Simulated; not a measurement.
**IO: what a guessed cell relaxes into**

The task: take a trial cell of IO to zero force and stress.

Computed with an electronic-structure code (DFT PBE+D3(BJ), scalar-relativistic, plane waves, PAW, unless a step's input says otherwise).

## Step 1: The system as given

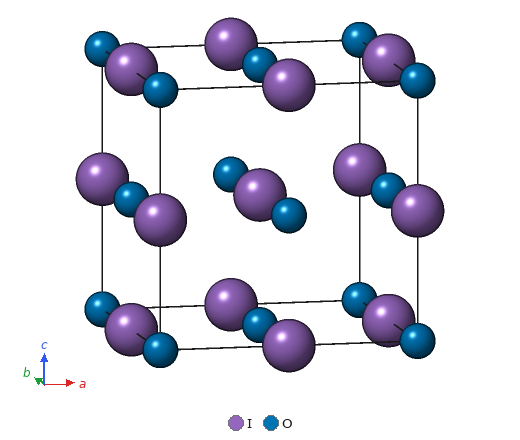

Start, viewed slightly off an axis; iodine purple, oxygen blue. Atoms on the faces are drawn again on the opposite ones. The cell drawn here is the conventional one.

Coordinates:

```cif
data_structure
_symmetry_space_group_name_H-M 'Fm-3m'
_symmetry_Int_Tables_number 225
_cell_length_a 5.7186
_cell_length_b 5.7186
_cell_length_c 5.7186
_cell_angle_alpha 90.000
_cell_angle_beta 90.000
_cell_angle_gamma 90.000
_cell_volume 187.02
loop_
_atom_site_label
_atom_site_type_symbol
_atom_site_symmetry_multiplicity
_atom_site_Wyckoff_symbol
_atom_site_fract_x
_atom_site_fract_y
_atom_site_fract_z
_atom_site_occupancy
I1 I 4 b 0.50000 0.00000 0.00000 1
O1 O 4 a 0.00000 0.00000 0.00000 1
```

Recipe of the guess: species swapped into a database cell of SrO (Fm-3m, No. 225), with I on the Sr sites. Its size is a rough estimate.

## Step 2: A first look at the guess

The input, input.yaml:

```yaml
crystal:
  lattice:
    - [0.0, 2.85931659, 2.85931659]
    - [2.85931659, 0.0, 2.85931659]
    - [2.85931659, 2.85931659, 0.0]
  atoms:
    - { symbol: I, position: [0.5, 0.5, 0.5] }
    - { symbol: O, position: [0.0, 0.0, 0.0] }
basis:
  ecutwfc: 420
kpoints:
  mp_grid: { grid: [6, 6, 6] }
hamiltonian:
  xc: pbe
  dispersion: d3bj
scf:
  occupations: { method: gaussian, width: 0.1 }
  lower_state_search: "off"
output:
  forces: true
  stress: true
  eigenvalues: true
```

Command:

```
$ dft run input.yaml --threads 1 --pin off --max-ram 2560MiB --backend cpu --events-out ev --progress --plain --runs-dir out
```

Log, shortened:

```text
Warning: RAYON_NUM_THREADS=1 ignored (pool sized by the plan → 1); use --threads N
[...]
Pseudopotentials: kind: paw
Pseudopotential: I, paw, valence charge 17, recommended cutoff 420 eV (normal), I.paw
Pseudopotential: O, paw, valence charge 6, recommended cutoff 420 eV (normal), O.paw
Functional definition: PBE
[...]
Crystal: 2 atoms, lattice volume = 46.754 Å³
Basis set: ecut = 420 eV, 941 PW (Γ), exchange–correlation on 60×60×60 points (8 copies of the dense FFT grid, shifted against one another)
Bands: 16, of which v1, the nominal top of the filled ones, is band 12 counted from 1 (11 counted from 0)
Symmetry: 48 space group operations
Space group: Fm-3m (ITA 225), of the structure as read, at distance tolerance 3.6e-5 Å
[...]
SCF converged after 6 iterations
Free energy (F): -8076.318489 eV
[...]
E sigma→0 (E₀):  -8076.313023 eV
Entropy (-TS):   -0.010932 eV (-5.466 meV/atom)
Fermi energy:    6.020125 eV
[...]
--- Forces (eV/Å), atoms counted from 1 ---
  atom   1  I      0.00000000     0.00000000    -0.00000000
  atom   2  O     -0.00000000     0.00000000    -0.00000000
[...]
--- Stress (GPa, compression-positive) ---
      -10.407715      -0.000000       0.000000
       -0.000000     -10.407715       0.000000
        0.000000       0.000000     -10.407715
  P = ⅓ Tr σ = -10.4077 GPa (-104.077 kbar)
--- Band table (eV; the first three rows and the last of 16) ---
  k-point 0: bands = ["-39.5767", "-39.5767", "-39.5767", "-39.5662", "-39.5662", "-11.0999", "-6.2479", "3.4242", "3.4242", "3.4242", "6.5451", "6.5451", "6.5451", "13.7245", "14.5920", "14.5920"]
[...]
```

Wall time 1.7 s (1 thread of Arm Neoverse N1, shared host); peak memory 0.28 GiB.

Read-out: pressure -10.4 GPa, largest force 0.00 eV/Å, gap on this mesh none (metal). A guess like this is first relaxed loosely on the coarse mesh.

## Step 3: Spin check on a coarse mesh

input.yaml: that of step 2 with these lines changed.

```diff
@@ -7,3 +7,3 @@
     - { symbol: I, position: [0.5, 0.5, 0.5] }
-    - { symbol: O, position: [0.0, 0.0, 0.0] }
+    - { symbol: O, position: [0.0, 0.0, 0.0], spin: 1.0 }
 basis:
@@ -22 +22,4 @@
   eigenvalues: true
+  populations: true
+magnetization:
+  spin_polarized: true
```

Command:

```
$ dft run input.yaml --threads 1 --pin off --max-ram 2560MiB --backend cpu --events-out ev --progress --plain --runs-dir out
```

Log, shortened:

```text
[...]
SCF converged after 22 iterations
Magnetization: -0.0000 μB (11.5000 up, 11.5000 down)
Absolute magnetization: 0.0000 μB (∫|ρ↑−ρ↓|, with the PAW one-centre terms)
Spin contamination: 0.0000 ħ² per cell (⟨S²⟩ above its minimum at these occupations)
Per-site moments (μB) at R_I (Å): [(-1.8891177302538427e-7, 1.1794680933750001), (-3.517269041004562e-7, 1.1794680933750001)]
Free energy (F): -8076.318489 eV
[...]
  P = ⅓ Tr σ = -10.4077 GPa (-104.077 kbar)
--- Band table (eV; the first three rows and the last of 32) ---
  k-point 0 ↑: bands = ["-39.5767", "-39.5767", "-39.5767", "-39.5662", "-39.5662", "-11.0999", "-6.2479", "3.4242", "3.4242", "3.4242", "6.5451", "6.5451", "6.5451", "13.7245", "14.5920", "14.5920"]
[...]
--- Löwdin populations: 2 sites ---
  site symbol       q [e]    m [muB]
     0      I     16.3988    -0.0000
     1      O      6.5498    -0.0000
  spilling = 0.002235 (of n_electrons = 23.000000)
```

It took 6.5 s on 1 thread of Arm Neoverse N1, shared host; peak memory 0.29 GiB.

By site:

| atom | Löwdin electrons |
| --- | --- |
| I1 | 16.40 |
| O2 | 6.55 |

The same cell is solved with trial moments on O. The largest site moment that stays is 0.00 μB and the cell's total 0.00 μB. The workflow keeps spin only above 0.25 μB on a site, so the next run goes without spin.

[end of part 1 of 3]
